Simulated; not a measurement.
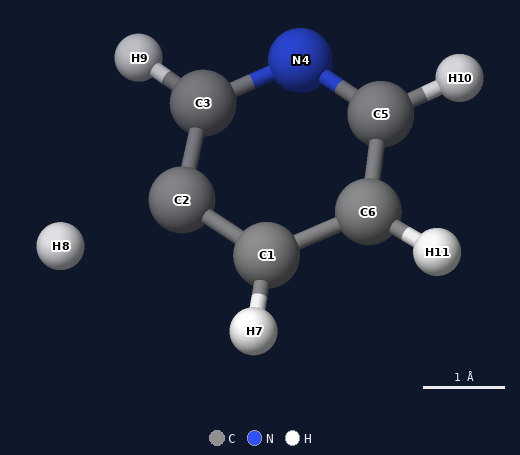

The input geometry (ball-and-stick view, seen at a tilt; atoms are numbered from 1 in the order of the input). Sticks are drawn by distance; a stretched bond gets none, so the picture shows separate pieces. Bond lengths as drawn: C–C 1.39 Å, C–H 1.08 to 1.09 Å and C–N 1.33 Å.

**Single-point calculation of C$_{5}$H$_{5}$N**

C$_{5}$H$_{5}$N, computed with B3LYP/6-31G*, RKS.

A bond length was changed on purpose from its optimised value.

### Output
```
Functional definition: B3LYP
  name "B3LYP"
  parameter a0 = 0.2
  parameter ax = 0.72
  parameter ac = 0.81
  exchange = (1 - a0 - ax)*slater_x + ax*b88_x + a0*exact_x
  correlation = (1 - ac)*vwn_rpa_c + ac*lyp_c
2371 factors; integrals over basis functions are off by at most 3.0e-9 eV
mean field evaluation 1: about -6747.3245 eV, gradient 5.0e1 eV
mean field evaluation 2: about -6741.5170 eV, gradient 6.8e1 eV
mean field evaluation 4: about -6753.8035 eV, gradient 6.9e0 eV
mean field evaluation 8: about -6754.0687 eV, gradient 1.0e0 eV
mean field evaluation 16: about -6754.0717 eV, gradient 2.5e-4 eV
mean field -6754.07166585 eV, -248.2075556457 hartree, gradient 3.4e-8 eV, S^2 0.000000; 0 other end points of the search recorded, 0 dependent functions left out
reference -6754.07170269 eV, -248.2075569996 hartree; 21, 21 occupied and 79, 79 virtual orbitals, 2371 factors
Total energy: -6754.07170269 eV, -248.2075569996 hartree
```

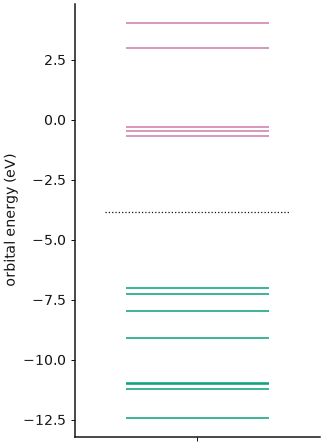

Orbital energies near the frontier; the dotted line parts filled from empty levels, and levels within 0.02 eV of each other stand side by side. Highest filled −7.00 eV, lowest empty −0.69 eV, 6.31 eV apart.

This output came from the following input.

### The input
```yaml
crystal:
  periodic: [false, false, false]
  atoms:
    - symbol: C
      position_ang: [-0.463924, -0.338448, -0.877746]
    - symbol: C
      position_ang: [-0.217634, -0.537648, 0.470564]
    - symbol: C
      position_ang: [0.569026, 0.387152, 1.141814]
    - symbol: N
      position_ang: [1.102176, 1.457622, 0.563504]
    - symbol: C
      position_ang: [0.858246, 1.636922, -0.729926]
    - symbol: C
      position_ang: [0.085846, 0.773722, -1.493436]
    - symbol: H
      position_ang: [-1.073604, -1.037698, -1.438836]
    - symbol: H
      position_ang: [-0.829020, -1.819610, 1.260330]
    - symbol: H
      position_ang: [0.780966, 0.259482, 2.200044]
    - symbol: H
      position_ang: [1.303716, 2.518502, -1.183186]
    - symbol: H
      position_ang: [-0.077814, 0.973222, -2.545666]
basis:
  gaussian:
    orbitals: "6-31G*"
total_charge: 0
hamiltonian:
  xc: {name: B3LYP}
accuracy: high
output: {orbitals: {seedname: orbitals}}
```

Command:
```bash
dft run molecule.yaml --threads 1 --pin off --max-ram 3480MiB --events-out events.jsonl --progress --plain --runs-dir runs
```

### Key numbers

```tsv
quantity	value
outcome	converged
total energy	−248.207557 hartree
basis functions	100
SCF solution under orbital rotations	stable
HOMO	−7.00 eV
LUMO	−0.69 eV
hardware	1 thread of Arm Neoverse V2, 24 GiB of memory available, shared host
wall time	9 s
peak memory	0.36 GiB
```
